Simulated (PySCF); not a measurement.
# C$_{6}$H$_{12}$O: what the fields show

```xyz
19

C    -1.1852    1.8514    0.3033
C    -1.2665    0.5898   -0.4103
C    -0.6109   -0.5596   -0.1426
C    -0.7856   -1.7255   -1.0971
C     0.4108   -0.8208    1.0041
O     1.7453   -0.8232    0.6089
C     2.1529    0.4779    0.3229
H    -0.2967    2.4594   -0.0077
H    -0.9597    1.6063    1.3684
H    -2.0395    2.5171    0.2440
H    -1.9039    0.5126   -1.2904
H    -1.6524   -2.3709   -0.7859
H     0.0393   -2.3605   -1.0904
H    -0.8802   -1.4571   -2.1965
H     0.2897   -1.8598    1.2674
H     0.2386   -0.0978    1.8232
H     1.5547    0.8901   -0.4826
H     3.2455    0.3871    0.0282
H     2.0628    1.0581    1.2277
```

Geometry: GFN2-xTB, MD frame at 250 fs, 300 K.

These are results of PySCF 2.14.0, PBE0/pcSseg-1, SCF density, gas phase, non-relativistic, not measurements.

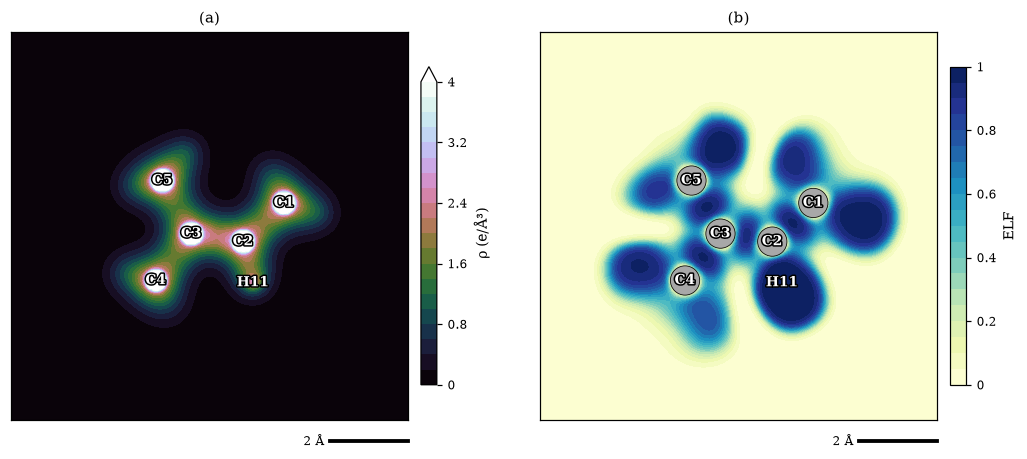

Figure 1. (a) total electron density; (b) electron localisation function on the plane of atoms C1, C2 and C3. Grey discs cover the atomic cores in the ELF map.

Question: Read the bonding off the picture.

Answer: Atoms in the plane: C and H. C–C (1.35 Å): ρ is about 2.2 e/Å³ halfway; the ELF peaks at about 0.90 between the atoms: a covalent bond. C–C (1.45 Å): ρ at the midpoint is about 1.9 e/Å³; the ELF peaks at about 0.95 between the atoms; localised, covalent bonding. C–C (1.52 Å): ρ is about 1.7 e/Å³ halfway; the ELF peaks at about 0.95 between the atoms (a shared electron pair). C–C (1.56 Å): ρ is about 1.6 e/Å³ halfway; the ELF peaks at about 0.95 between the atoms; localised, covalent bonding.

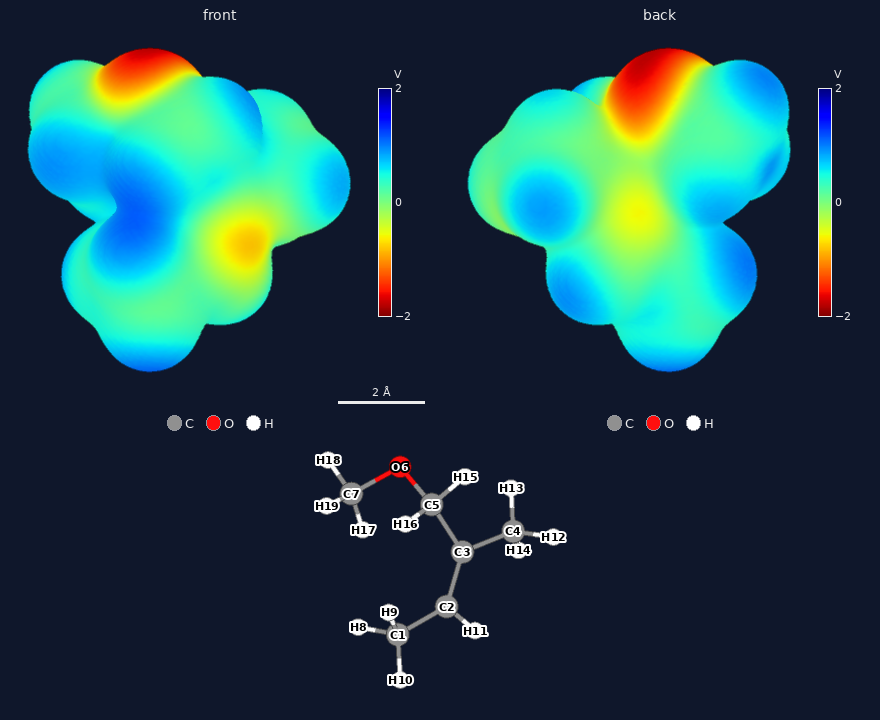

Figure 2. The molecular electrostatic potential painted on the density surface at 0.004 e/bohr³, seen from the front and from behind; red is negative and blue positive. The bare structure is drawn below in the same view.

Question: Which sites attract a positive test charge, and which a negative one?

Answer: A positive charge is drawn to the negative regions and a negative charge to the positive ones. The most negative region (about −1.8 V, or −42 kcal/mol for a unit charge) lies over O6, the most positive (about +1.1 V, or +25 kcal/mol for a unit charge) over H9, H10 and H16. O6 is a likely acceptor of a hydrogen bond.

Question: What dipole moment does the calculation give?

Answer: Its dipole moment is 1.34 D.

The PBE0/pcSseg-1 NMR shielding run behind this (19 atoms in its input) took 85 s of wall time on one thread (processor not recorded).
